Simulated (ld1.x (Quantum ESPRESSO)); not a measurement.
# An RRKJ potential for lanthanum, from input to tests

Aim: build the potential from the settings below, then test how well it stands in for the atom: other configurations, scattering, ghost states and the plane-wave cutoff that it needs.

Program: ld1.x (Quantum ESPRESSO) 7.5. Reference atom: PBE, scalar-relativistic, spherical and spin-unpolarised. All values are calculated.

## Step 1: The design

Typed settings, in words:

| Quantity | Value |
| --- | --- |
| element | lanthanum (La, Z = 57) |
| type | norm-conserving RRKJ (Kleinman–Bylander form) |
| frozen core | [Kr] |
| valence charge | 21 |
| reference configuration | 4d10 4f0 5s2 5p6 5d1 6s2 6p0 |
| partial waves | 5s (bound): rc 2.60 bohr; 4d (bound): rc 0.95 bohr; 4f (bound, empty): rc 1.75 bohr; 5p (bound): rc 1.70 bohr |
| occupied shells without a wave | 5d, 6s |
| local potential | the p channel |
| core correction | not asked for |

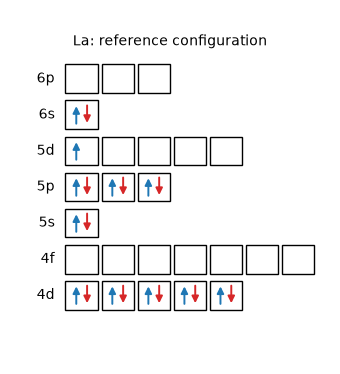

The outer shells as boxes. The arrows follow Hund's rule for the drawing; the calculation itself is spin-unpolarised.

The nodes and maxima of the atom's own shells, from an earlier all-electron run, set the scale for the radii.

All-electron outer shells of the reference configuration (PBE, scalar-relativistic, ld1.x):

| shell | level (eV) | outermost node (bohr) | outermost maximum (bohr) |
| --- | --- | --- | --- |
| 4s | -266.46 | 0.34 | 0.61 |
| 4p | -200.00 | 0.34 | 0.63 |
| 4d | -103.85 | 0.32 | 0.68 |
| 5s | -38.92 | 0.77 | 1.41 |
| 5p | -22.40 | 0.83 | 1.58 |
| 4f | -4.35 | – | 0.75 |
| 6s | -3.68 | 1.86 | 3.84 |
| 5d | -3.09 | 0.95 | 2.21 |
| 6p | -1.35 | 2.21 | 4.93 |

## Step 2: The generation run

The input, La.in:

```
 &input
   title='La', zed=57., rel=1, dft='PBE', iswitch=3,
   config='[Xe] 4f0 5d1 6s2 6p0',
   nld=4, rlderiv=2.85, eminld=-10.0, emaxld=5.0, deld=0.04
 /
 &inputp
   pseudotype=2, tm=.false., lloc=1,
   nlcc=.false.,
   file_pseudopw='La.UPF', file_wfcaegen='ae.wfc', file_wfcncgen='nc.wfc', file_beta='beta', file_chi='chi'
 /
4
5S  1  0   2.00   0.00  2.60  2.60  0.0
4D  3  2  10.00   0.00  0.95  0.95  0.0
4F  4  3   0.00   0.00  1.75  1.75  0.0
5P  2  1   6.00   0.00  1.70  1.70  0.0
 &test
   configts(1)='4d10 4f0 5s2 5p6 5d1 6s2 6p0'
 /
```

Started as:

```bash
$ ld1.x < La.in > La.out
```

Output in La.out (without the banner and most projector matrices):

```text
     Program LD1 v.7.5
     --------------------------- All-electron run ----------------------------

     La
     scalar relativistic calculation

     atomic number is 57.00
     dft =PBE   lsd =0 sic =0 latt =0  beta=0.20 tr2=1.0E-14
     Exchange-correlation= PBE
                           (   1   4   3   4   0   0   0)
     mesh =1253 r(mesh) = 100.17801 a.u. xmin = -7.00 dx = 0.01250
     1 Ry =  13.60569312 eV, c = 137.03599908

     n l     nl                  e(Ry)          e(Ha)          e(eV)
     1 0     1S 1( 2.00)     -2848.2624     -1424.1312    -38752.5841
     2 0     2S 1( 2.00)      -453.4136      -226.7068     -6169.0067
     2 1     2P 1( 6.00)      -406.3601      -203.1801     -5528.8112
     3 0     3S 1( 2.00)       -96.9800       -48.4900     -1319.4804
     3 1     3P 1( 6.00)       -81.9569       -40.9784     -1115.0800
     4 0     4S 1( 2.00)       -19.5843        -9.7922      -266.4581
     4 1     4P 1( 6.00)       -14.6996        -7.3498      -199.9978
     3 2     3D 1(10.00)       -60.3798       -30.1899      -821.5086
     5 0     5S 1( 2.00)        -2.8608        -1.4304       -38.9238
     5 1     5P 1( 6.00)        -1.6464        -0.8232       -22.4001
     4 2     4D 1(10.00)        -7.6327        -3.8164      -103.8486
     4 3     4F 1( 0.00)        -0.3194        -0.1597        -4.3451
     5 2     5D 1( 1.00)        -0.2271        -0.1136        -3.0902
     6 0     6S 1( 2.00)        -0.2704        -0.1352        -3.6794
     6 1     6P 1( 0.00)        -0.0994        -0.0497        -1.3518

     final scf error:  7.1E-15 reached in  24 iterations

     Etot =  -16986.577802 Ry,   -8493.288901 Ha, -231114.164786 eV

     Ekin =   17968.644727 Ry,    8984.322364 Ha,  244475.865997 eV
     Encl =  -41108.807198 Ry,  -20554.403599 Ha, -559313.815392 eV
     Eh   =    6559.768131 Ry,    3279.884065 Ha,   89250.192146 eV
     Exc  =    -406.183462 Ry,    -203.091731 Ha,   -5526.407536 eV

     normalization and overlap integrals

     s(1S/1S) =  1.000000  <r> =   0.0251  <r2> =    0.0009  r(max) =   0.0161
     s(2S/2S) =  1.000000  <r> =   0.1074  <r2> =    0.0136  r(max) =   0.0914
     s(2P/2P) =  1.000000  <r> =   0.0942  <r2> =    0.0108  r(max) =   0.0729
     s(3S/3S) =  1.000000  <r> =   0.2852  <r2> =    0.0929  r(max) =   0.2610
     s(3P/3P) =  1.000000  <r> =   0.2832  <r2> =    0.0930  r(max) =   0.2546
     s(4S/4S) =  1.000000  <r> =   0.6542  <r2> =    0.4827  r(max) =   0.6108
     s(4P/4P) =  1.000000  <r> =   0.6931  <r2> =    0.5459  r(max) =   0.6341
     s(3D/3D) =  1.000000  <r> =   0.2600  <r2> =    0.0797  r(max) =   0.2111
     s(5S/5S) =  1.000000  <r> =   1.5570  <r2> =    2.7222  r(max) =   1.4112
     s(5P/5P) =  1.000000  <r> =   1.8039  <r2> =    3.6867  r(max) =   1.5792
     s(4D/4D) =  1.000000  <r> =   0.7675  <r2> =    0.6831  r(max) =   0.6750
     s(4F/4F) =  1.000000  <r> =   1.1808  <r2> =    1.8762  r(max) =   0.7460
     s(5D/5D) =  1.000000  <r> =   3.0007  <r2> =   10.8668  r(max) =   2.2132
     s(6S/6S) =  1.000000  <r> =   4.4227  <r2> =   22.1303  r(max) =   3.8361
     s(6P/6P) =  1.000000  <r> =   5.9851  <r2> =   41.0268  r(max) =   4.9256

     ------------------------ End of All-electron run ------------------------

     --------------------- Generating NC pseudopotential ---------------------

      Generating local pot.: lloc=1, matching radius rcloc =   1.7000

      Wfc   5S  rcut= 2.604  Estimated cut-off energy=       20.10 Ry
      This function has    0 nodes for 0 < r <    2.604

      Wfc   4D  rcut= 0.958  Estimated cut-off energy=      257.20 Ry
      This function has    0 nodes for 0 < r <    0.958

      Wfc   4F  rcut= 1.745  Estimated cut-off energy=       97.50 Ry
      This function has    0 nodes for 0 < r <    1.745

     ------------------- End of pseudopotential generation -------------------

     [... the all-electron block is printed once more ...]


     Computing logarithmic derivative in   2.85970
     Message from routine compute phi:
     negative determinant

      ld=  -0.189876 f2ae  0.069101 faenor  0.603087

       Warning: n=3, l=2 expected 0 nodes, found 1
       Setting wfc to zero for this iteration
       (This warning will only be printed once per wavefunction)

       Warning: n=1, l=0 expected 0 nodes, found 1
       Setting wfc to zero for this iteration
       (This warning will only be printed once per wavefunction)

       Warning: n=3, l=1 expected 1 nodes, found 0
       Setting wfc to zero for this iteration
       (This warning will only be printed once per wavefunction)

     Computing logarithmic derivative in   2.85970
     Computing the partial wave expansion
     R is outside the sphere for l=    0 j= 0.00
       no projector for channel:   1
     R is outside the sphere for l=    2 j= 0.00
     R is outside the sphere for l=    3 j= 0.00

     ---------------------- Testing the pseudopotential ----------------------

     La
     scalar relativistic calculation

     atomic number is 57.00   valence charge is 21.00
     dft =PBE   lsd =0 sic =0 latt =0  beta=0.20 tr2=1.0E-14
     mesh =1253 r(mesh) = 100.17801 xmin = -7.00 dx = 0.01250

     n l     nl             e AE (Ry)        e PS (Ry)    De AE-PS (Ry)
     3 2     4D   1(10.00)       -7.63273       -7.63273       -0.00000
     4 3     4F   1( 0.00)       -0.31936       -0.31936       -0.00000
     1 0     5S   1( 2.00)       -2.86085       -2.86085       -0.00000
     2 1     5P   1( 6.00)       -1.64638       -1.64639        0.00001
     4 2     5D   1( 1.00)       -0.22713       -0.12186       -0.10526  !
     2 0     6S   1( 2.00)       -0.27043       -0.29672        0.02629  !
     3 1     6P   1( 0.00)       -0.09935       -0.09935        0.00000

     eps = 5.9E-15  iter = 20

     Etot =  -16986.577802 Ry,   -8493.288901 Ha, -231114.164786 eV
     Etotps =  -368.152567 Ry,    -184.076283 Ha,   -5008.970845 eV

     Ekin =     204.922693 Ry,     102.461347 Ha,    2788.115279 eV
     Encl =    -574.034626 Ry,    -287.017313 Ha,   -7810.138961 eV
     Ehrt =     284.449831 Ry,     142.224915 Ha,    3870.137106 eV
     Ecxc =     -29.563510 Ry,     -14.781755 Ha,    -402.232043 eV
     Epseu=    -253.926955 Ry,    -126.963478 Ha,   -3454.852226 eV

     ---------------------- End of pseudopotential test ----------------------
```

Wall time 2.1 s (1 thread of Neoverse-V1, shared host). (Generation and the later configuration tests together.)

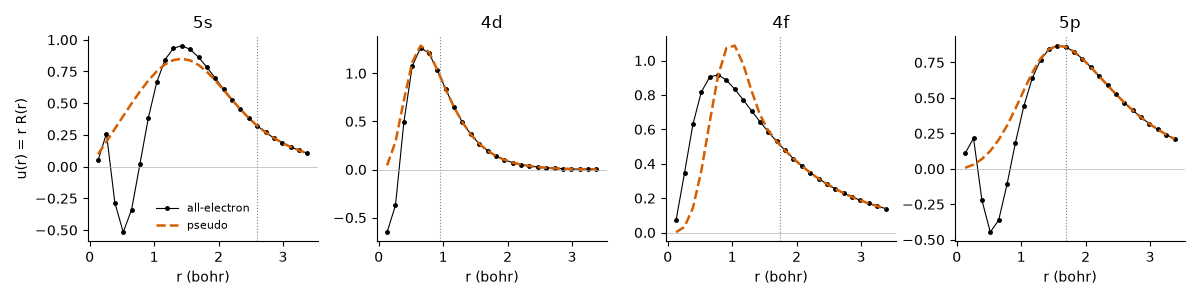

All-electron and pseudo partial waves (5s, 4d, 4f, 5p), with the matching radii dotted. The curves join 26 sampled radii, too few to resolve the innermost nodes.

(Continued in part 2 of 2.)
